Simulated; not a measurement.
# LaN (model cell, started as CsCl type): following an unstable mode, part 3 of 3

Which phase does LaN (model cell, started as CsCl type) fall into along its unstable mode, and how much energy does it gain?

DFT PBEsol, scalar-relativistic, plane waves, PAW.

So far. Step 5 (Energy along the mode, all amplitudes (two of the runs …): The lowest of the steps tried is the last one, at 0.6 Å, 288 meV/atom below the parent; the bottom of the well need not coincide with a step. Step 7 (The new phase in its own primitive cell): The largest force component left is 0.17 meV/Å and the pressure is 0.000 GPa, within the tolerances set. The cell now holds 17.40 Å³/atom. The relaxed cell has a = 4.390, c = 3.613 Å (conventional setting).

The structure was built from a prototype and need not be the compound's stable phase.

## (8) Modes of the new phase, k-mesh 6×6×8, occupations fixed

A relaxed structure may still be a saddle point, so its zone-centre modes are computed. The response to a homogeneous field gives the Born charges and the dielectric tensor, and its change with displacement the Raman tensors.

input.yaml reads:

```yaml
crystal:
  lattice:
    - [4.3895389454, 0.0, 0.0]
    - [0.0, 4.3895389454, 0.0]
    - [0.0, 0.0, 3.6126261818]
  atoms:
    - { symbol: La, position: [0.5, 0.0, 0.2224099952] }
    - { symbol: La, position: [0.0, 0.5, 0.7775900048] }
    - { symbol: "N", position: [0.0, 0.0, 0.5] }
    - { symbol: "N", position: [0.5, 0.5, 0.5] }
kpoints:
  mp_grid: { grid: [6, 6, 8] }
hamiltonian:
  xc: pbesol
scf:
  occupations: { method: fixed }
output:
  eigenvalues: true
phonons:
  method: dfpt
  dielectric: true
  rigid_motions: translations
  raman: true
```

The run is started by

```console
dft run input.yaml --threads 4 --pin off --max-ram 7168MiB --backend cpu --events-out ev --progress --plain --runs-dir out
```

Numbers of over 12 decimals in the logs are rounded to 6 here.

Log:

```text
[...]
Crystal: 4 atoms, lattice volume = 69.608 Å³
Basis set: ecut = 420 eV, 1357 PW (Γ), exchange–correlation on 60×60×50 points (8 copies of the dense FFT grid, shifted against one another)
Bands: 20, of which v1, the nominal top of the filled ones, is band 16 counted from 1 (15 counted from 0)
Symmetry: 16 space group operations
k-points: 104 of 288 (irreducible under 2 space group operations, time reversal used)
[...]
SCF iter   1: F=—  HF=-13084.657746 eV  |F-HF|=—  |Δ(HF+E_count)|=         —  Δρ=1.20e-2  dr2=1.07e-1  ethr=1.77e-3  ⟨swp⟩=4.0  Hψ=8912  notcnv=0  defer=136
[...]
SCF iter   8: F=-13084.637339 eV  HF=-13084.637339 eV  |F-HF|=3.64e-12  |Δ(HF+E_count)|=  1.67e-10  Δρ=1.78e-7  dr2=1.68e-11  ethr=1.00e-12  ⟨swp⟩=11.3  Hψ=14121  notcnv=0
SCF 1 converged in 8 iterations: F = -13084.637339 eV  dr2 = 1.68e-11
[...]
DFPT response loops at Γ: preconditioner auto → Resta (q_TF=auto, 2.397 Å⁻¹)  ε∞=6.7 (no band partly filled); β = 1.00, the filter's whole step (`scf.mixing.beta` (0.50) is not read by the response loops at its default; to damp them type it under 1.00, their step now; it binds the ground state too); Broyden in place of MSR1
── the response to a field inside a basis, on 10×10×12 k-points: an SCF that follows is theirs, and a resumed run solves both again ──
Bands: 17, of which v1, the nominal top of the filled ones, is band 16 counted from 1 (15 counted from 0)
k-points: 90
[...]
Eigensolver: Dense (90 Hₖ)
SCF iter   1: F=—  HF=-13084.636473 eV  |F-HF|=—  |Δ(HF+E_count)|=         —  Δρ=2.26e-4  dr2=5.63e-6  ethr=1.00e-1
[...]
SCF iter   5: F=-13084.636479 eV  HF=-13084.636479 eV  |F-HF|=4.37e-11  |Δ(HF+E_count)|=   1.33e-9  Δρ=4.50e-7  dr2=9.85e-11  ethr=5.01e-12
SCF 1 converged in 5 iterations: F = -13084.636479 eV  dr2 = 9.85e-11
[...]
WARN: field response: ε∞ stands inside a basis, on 10×10×12 points; the force constants stand on the 6×6×8 k-mesh, whose period is 13.16 times the interband length at k = (0.1667, 0.3333, -0.5000), direct gap 3.719 eV, under 14: take them and everything formed from them as unconverged, and compare with a denser kpoints.mp_grid
SCF converged after 8 iterations
Free energy (F): -13084.637339 eV
[...]
Internal energy: -13084.637339 eV  (E = F + TS)
E sigma→0 (E₀):  -13084.637339 eV
Fermi energy:    12.707116 eV
[...]
--- Band table (eV; the first three rows and the last of 104) ---
  k-point 0: bands = [... 12 lower, 11.4762, 11.5450, 12.4415, 12.4415, 14.0507, 14.8652, 15.1530, 15.7791]
  k-point 1: bands = [... 12 lower, 11.2408, 11.2408, 12.3093, 12.3093, 14.1543, 14.9890, 15.5255, 15.7676]
  k-point 2: bands = [... 12 lower, 10.8133, 10.8133, 11.8995, 11.8995, 14.4444, 15.2375, 16.0584, 16.0723]
  k-point 103: bands = [... 12 lower, 11.4360, 11.4360, 11.5104, 11.5104, 15.5356, 15.5356, 15.6004, 15.6004]
--- Phonons (Γ-DFPT): 4 representative perturbations + reference, on 104 of 288 k-points (Σ response iterations 12) ---
  k mesh reduced under 2 symmetry operations, with k and −k counted as one. Each operation leaves every solved perturbation unchanged. A smaller set is not considered because the run solves the response to a homogeneous field
  ASR residual: 1.073e-4 → 0.000e0 eV/Å²; symmetrization residual: 1.224e-5 eV/Å²
  ASR residual per site (eV/Å²): 4.58e-5 4.58e-5 1.07e-4 1.07e-4
  Γ frequencies (cm⁻¹): 0.00 0.00 0.00 155.04 155.04 159.41 227.40 271.16 271.16 342.75 421.18 421.18
  ε∞ (high-frequency dielectric tensor):
       10.878137     0.000000     0.000000
        0.000000    10.878137     0.000000
        0.000000     0.000000     8.069907
  ε⁰ (static dielectric tensor: ions relaxed, cell fixed):
       44.898939    -0.000000    -0.000000
       -0.000000    44.898939     0.000000
       -0.000000     0.000000    15.407425
  ε⁰ − ε∞ (ionic part):
       34.020802    -0.000000    -0.000000
       -0.000000    34.020802     0.000000
       -0.000000     0.000000     7.337517
  softest optical mode at Γ: 155.04 cm⁻¹; the repairs (sum rule, projections) moved no ω² at Γ by more than (2.22 cm⁻¹)²
  Born effective charges Z* (e; rows j = field, columns β = displacement):
    site 0:
         4.74474    0.00000    0.00000
         0.00000    4.74474    0.00000
         0.00000    0.00000    2.78529
    site 1:
         4.74474    0.00000    0.00000
         0.00000    4.74474    0.00000
         0.00000    0.00000    2.78529
    site 2:
        -4.74474   -0.00000    0.00000
        -0.00000   -4.74474    0.00000
         0.00000    0.00000   -2.78529
    site 3:
        -4.74474   -0.00000   -0.00000
        -0.00000   -4.74474    0.00000
         0.00000    0.00000   -2.78529
  Z* charge neutrality: 8.264e-4 e pre-enforcement
  solved inside a basis spanned on kpoints, on 10×10×12 k-points transformed towards the longest dipole: ε∞ is read to err by 3.4e-2, Z* by 1.6e-2 e (field_mesh: kpoints solves on kpoints); Z* is corrected for what the basis lacks
  Raman tensors (in the event stream and the table raman_tensors.tsv): an entry may err by 1.2e-1 Å², one of the second-order susceptibility by 9.9e-19 pm/V (basis, points and sum rule); their sum over the sites missed zero by 5.204e-17 Å² ahead of its enforcement
  optical modes at Γ without the LO–TO term, one row a degenerate level:
      ω (cm⁻¹)  modes    IR ((D/Å)²/amu)  static Raman (Å⁴/amu)  depolarisation
        155.04      2             0.0000                20.7654           0.750
        159.41      1             0.0000                82.2085           0.265
        227.40      1             0.0000               615.4033           0.750
        271.16      2           163.2770                 0.0000               —
        342.75      1            28.1327                 0.0000               —
        421.18      2             0.0000               633.7763           0.750
  optical modes at Γ + LO–TO along q̂ = [1.0000, 0.0000, 0.0000]:
      ω (cm⁻¹)  modes    IR ((D/Å)²/amu)  static Raman (Å⁴/amu)  depolarisation
        155.04      2             0.0000                20.7654           0.750
        159.41      1             0.0000                82.2085           0.265
        227.40      1             0.0000               615.4033           0.750
        271.16      1            81.6385                 0.0000               —
        342.75      1            28.1327                 0.0000               —
        421.18      2             0.0000               633.7763           0.750
        550.89      1            81.6385                 0.0000               —
  optical modes at Γ + LO–TO along q̂ = [0.0000, 1.0000, 0.0000]:
      ω (cm⁻¹)  modes    IR ((D/Å)²/amu)  static Raman (Å⁴/amu)  depolarisation
        155.04      2             0.0000                20.7654           0.750
        159.41      1             0.0000                82.2085           0.265
        227.40      1             0.0000               615.4033           0.750
        271.16      1            81.6385                 0.0000               —
        342.75      1            28.1327                 0.0000               —
        421.18      2             0.0000               633.7763           0.750
        550.89      1            81.6385                 0.0000               —
  optical modes at Γ + LO–TO along q̂ = [0.0000, 0.0000, 1.0000]:
      ω (cm⁻¹)  modes    IR ((D/Å)²/amu)  static Raman (Å⁴/amu)  depolarisation
        155.04      2             0.0000                20.7654           0.750
        159.41      1             0.0000                82.2085           0.265
        227.40      1             0.0000               615.4033           0.750
        271.16      2           163.2770                 0.0000               —
        421.18      2             0.0000               633.7763           0.750
        473.60      1            28.1327                 0.0000               —
```

Wall time 6.8 min (4 threads of Arm Neoverse N1, shared host); peak memory 1.7 GiB.

Numbers from this step:

```
sum-rule residual before enforcement                    : 1.07e-4 eV/Å²
miss of the charge sum rule                             : 8.26e-4 e
estimated error of the dielectric tensor                : 0.03428
estimated error of the Born charges                     : 0.01558 e
point group                                             : 4/mmm
highest optical mode at the zone centre (no LO-TO term) : 421.2 cm⁻¹
lowest optical zone-centre mode                         : 155.0 cm⁻¹
mean high-frequency dielectric constant                 : 9.942
largest Born charge (third of the trace)                : 4.092 e
mean static dielectric constant                         : 35.07
top of the zone-centre spectrum with the field          : 550.9 cm⁻¹
```

Patterns of degenerate modes are one choice out of their space. The modes at Γ (shares of kinetic energy by element, %):

```tsv
mode	frequency (cm⁻¹)	symmetry	La %	N %
1	0.0	acoustic	91	9
2	0.0	acoustic	91	9
3	0.0	acoustic	91	9
4	155.0	Eg	100	0
5	155.0	Eg	100	0
6	159.4	A1g	100	0
7	227.4	B1g	0	100
8	271.2	Eu	9	91
9	271.2	Eu	9	91
10	342.8	A2u	9	91
11	421.2	Eg	0	100
12	421.2	Eg	0	100
```

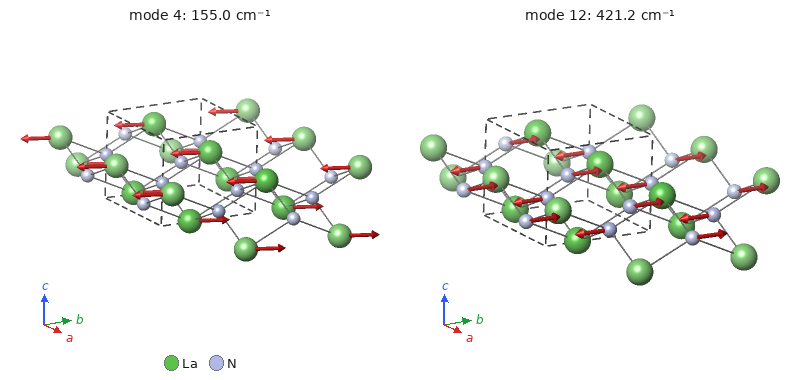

Displacement patterns of modes 4 and 12 at Γ; arrows are exaggerated. 2×1×1 cells are drawn. Some periodic images of atoms are drawn too.

Optical modes at the zone centre, without and with the macroscopic field of the longitudinal modes; each column is sorted by frequency, so a row need not hold one and the same mode. Modes with and without the field, by row:

```tsv
rank among optical modes	no field (cm⁻¹)	q along (1, 0, 0) (cm⁻¹)	q along (0, 0, 1) (cm⁻¹)
1	155	155	155
2	155	155	155
3	159.4	159.4	159.4
4	227.4	227.4	227.4
5	271.2	271.2	271.2
6	271.2	342.8	271.2
7	342.8	421.2	421.2
8	421.2	421.2	421.2
9	421.2	550.9	473.6
```

Born charge (rows field, columns displacement) (e), principal values of the symmetric part by kind of site:

```tsv
atom	atoms with these values	low	middle	high	mean
La1	2	2.79	4.74	4.74	4.09
N3	2	-4.74	-4.74	-2.79	-4.09
```

In full for La1:

```
4.74 0.00 0.00
0.00 4.74 0.00
0.00 0.00 2.79
```

High-frequency dielectric tensor:

```
10.88  0.00  0.00
 0.00 10.88  0.00
 0.00  0.00  8.07
```

Static dielectric tensor (ions relaxed, fixed cell):

```
44.90  0.00  0.00
 0.00 44.90  0.00
 0.00  0.00 15.41
```

Transverse modes. Lines of the infrared spectrum (strongest = 100):

```tsv
position (cm⁻¹)	label	relative intensity
155	Eg	0.0
159	A1g	0.0
227	B1g	0.0
271	Eu	100
343	A2u	17
421	Eg	0.0
```

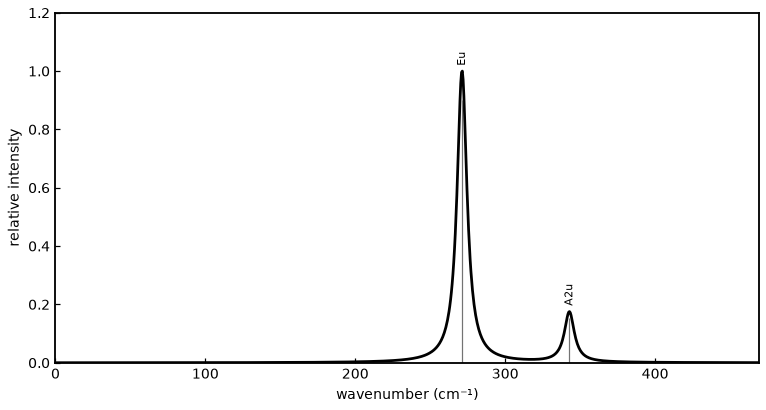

The infrared spectrum, broadened with Lorentzians of width 8 cm⁻¹; bars mark the lines.

Activity x (w_L - w)^4 (n + 1)/w, 532 nm, 300 K; the tensors are static ones, while 532 nm light lies above the computed direct gap, where resonance would change the heights; modes without the macroscopic field alone. Raman lines, with heights relative to the strongest:

```tsv
position (cm⁻¹)	label	relative intensity
155	Eg	6.4
159	A1g	24
227	B1g	100
271	Eu	0.0
343	A2u	0.0
421	Eg	41
```

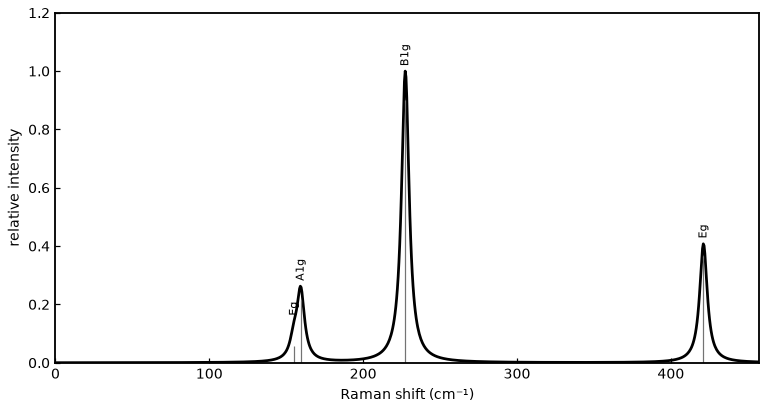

The Raman spectrum, broadened with Lorentzians of width 6 cm⁻¹; bars mark the lines.

Before it was imposed, the acoustic sum rule was missed by 1.1e-4 eV/Å² and the charge sum rule by 8.3e-4 e. Small misses are needed for a sound result but don't prove that mesh and cutoff are converged. The lowest optical mode is real, 155 cm⁻¹.

The log warns of the k mesh: “the force constants stand on the 6×6×8 k-mesh, whose period is 13.16 times the interband length at k = (0.1667, 0.3333, -0.5000), direct gap 3.719 eV, under 14: take them and everything formed from them as unconverged”.

## (9) The phases reached

The phases reached along the modes that were followed are set side by side.

Energies are those of the first relaxation, on the mesh of the frozen mode; space group, volume and gap are those of the last relaxation. Phases, by row:

```tsv
mode frozen in	space group	energy from parent (meV/atom)	volume (Å³/atom)	gap on mesh (eV)	lowest zone-centre optical mode (cm⁻¹)	largest shift (Å)
parent	Pm-3m	0	15.24	0	–	–
q = (0, 0, 0), 287i cm⁻¹	P4mm	-31	15.82	0	-207.6	0.194
q = (0, 0, 0), 287i cm⁻¹	R3m	-515.9	18.22	0.775	182.7	0.126
q = (0, 0, 0), 287i cm⁻¹	P-6m2	-277.4	17.17	0	-179.5	0.508
q = (0, -0.5, -0.5), 126i cm⁻¹	P4/nmm	-423.7	17.4	1.344	155	0.803
```

## (10) What came out

| Quantity | Value |
| --- | --- |
| unstable mode of the parent | q = (0, -0.5, -0.5), 126i cm⁻¹ |
| depth at the lowest point sampled | 288 meV/atom |
| largest atomic shift at that point | 0.6 Å |
| space group reached (within 0.01 Å) | P4/nmm |
| energy gained over the parent (first relaxation, on the mesh of the frozen mode) | 424 meV/atom |
| volume per atom, phase reached | 17.4 Å³ |
| gap on the k-mesh, phase reached | 1.34 eV |
| lowest optical zone-centre mode, phase reached | 155 cm⁻¹ |
| highest optical mode at the zone centre (no LO-TO term), phase reached | 421 cm⁻¹ |

What this shows: Along this mode the structure falls into P4/nmm, 424 meV/atom below the parent. At the parent's cell the well is 287.8 meV/atom deep on the steps tried, with its lowest point at a shift of 0.6 Å. That is the last step tried, so the steps alone don't bracket the bottom of the well. Relaxing atoms and cell changes the gain by +135.89 meV/atom against the lowest step (energies at zero smearing). The new phase has no imaginary mode at the zone centre of its cell; other wavevectors were not checked. Of the 4 patterns followed to their end from this parent, this one ends 92.2 meV/atom above the lowest, R3m. Each path keeps the symmetry of its pattern, so a lower phase may lie along a pattern not tried. With the field response the log warns that the k mesh is coarse for the force constants too, so the frequencies may not be converged. With no gap, or one that is small against the smearing, the frequencies hang on the k mesh and the smearing, most of all near Kohn anomalies. A semilocal functional can close a gap that the real compound would have, so the metallic treatment may be an artefact of the level. Spin-orbit coupling is left out, which can matter for the heavy elements here. A phonon run warned that its eigensolver left some bands unconverged in a pass. The starting cell was built on a prototype and not taken from a measurement, so the phase need not exist.

[Logs are printed without paths, hosts, clocks, repeated set-up lines and the standing remarks that a program may print on its own settings, such as how far it seeks lower states.]

[Hosts, paths, dates, database ids (printed as entryN), source tags and the programs' standing remarks are cut or masked in the printed files.]
